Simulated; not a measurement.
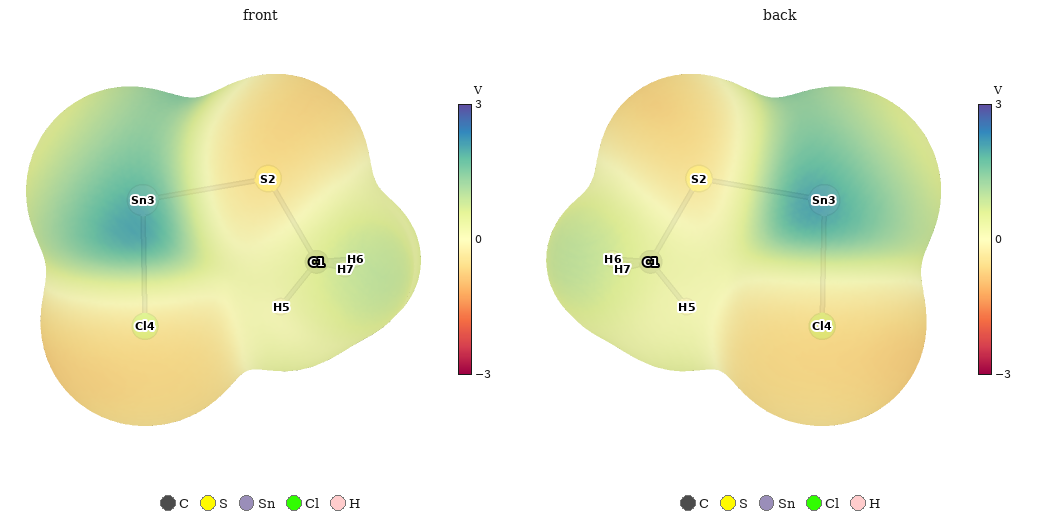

CH3ClSSn (SMILES C[S][Sn][Cl]). The molecular electrostatic potential painted on the density surface at 0.002 e/bohr³, seen from the front and from behind; the colour scale runs from red (negative) to blue (positive).

Geometry: PBE0-D4/def2-TZVP; core potentials replace the inner electrons of Sn.

These are results of an electronic-structure code, RKS PBE0-D4/def2-TZVPP, not measurements.

Input file:

```
crystal:
  periodic: [false, false, false]
  atoms:
    - {symbol: C, position_ang: [-0.279936, 0.679517, -0.645797]}
    - {symbol: S, position_ang: [-0.844589, 0.566046, 1.071880]}
    - {symbol: Sn, position_ang: [0.197186, -1.319487, 2.154938]}
    - {symbol: Cl, position_ang: [1.515150, -2.133449, 0.341011]}
    - {symbol: H, position_ang: [0.431427, -0.110852, -0.880399]}
    - {symbol: H, position_ang: [-1.148257, 0.598357, -1.298856]}
    - {symbol: H, position_ang: [0.190221, 1.651969, -0.788476]}
basis:
  gaussian: {orbitals: def2-TZVPP}
hamiltonian: {xc: pbe0, dispersion: d4}
output: {orbitals: {seedname: orbitals}}
```

Run with:

```sh
dft run in.yaml --threads 2 --pin off --events-out ev --progress --plain --max-ram 32768MiB --backend cpu
```

> Describe the electrostatic potential map.

The most negative region (about −0.7 V, or −16 kcal/mol for a unit charge) lies over Cl4, the most positive (about +2.0 V, or +46 kcal/mol for a unit charge) over Sn3.

The PBE0-D4/def2-TZVPP single point behind this (7 atoms in its input) took 7.5 s of wall time on 2 threads (processor not recorded). The program was a development build.
